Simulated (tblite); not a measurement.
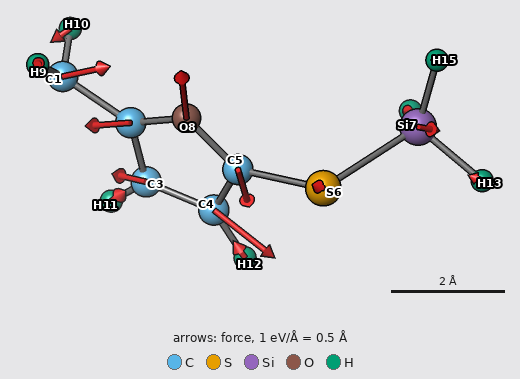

Starting geometry of C₅H₇OSSi (multiplicity 2) with the computed forces as red arrows. A ball-and-stick model, seen at a tilt.

Theory: GFN2-xTB geometry optimisation, gas phase (tblite). 

### What follows when this structure is relaxed?

It isn't relaxed: the largest force vector, on the O atom, is 2.94 eV/Å. The final displacements have little in common with the starting forces (cosine between the two patterns 0.08). An H atom moves most after the best rigid fit: 2.35 Å. Largest moves by element: H 2.35 Å, S 1.46 Å, O 1.16 Å, C 1.15 Å, Si 0.77 Å. Some distances before and after: O–Si 4.122 → 2.679 Å, C–C 1.463 → 1.358 Å, C–O 1.325 → 1.381 Å, C–O 1.312 → 1.356 Å. Bond angles that change, for instance: C–S–Si 114.1° → 94.6°, S–C–O 130.5° → 116.6°, C–C–S 122.9° → 132.4°. Among other motions, torsion angles change about C–S by about 90°, S–Si by about 35°. Over 209 geometry steps the energy falls by 168.9 kJ/mol. Cost: 1.4 s on 1 thread of Arm Neoverse V2, on a shared host.
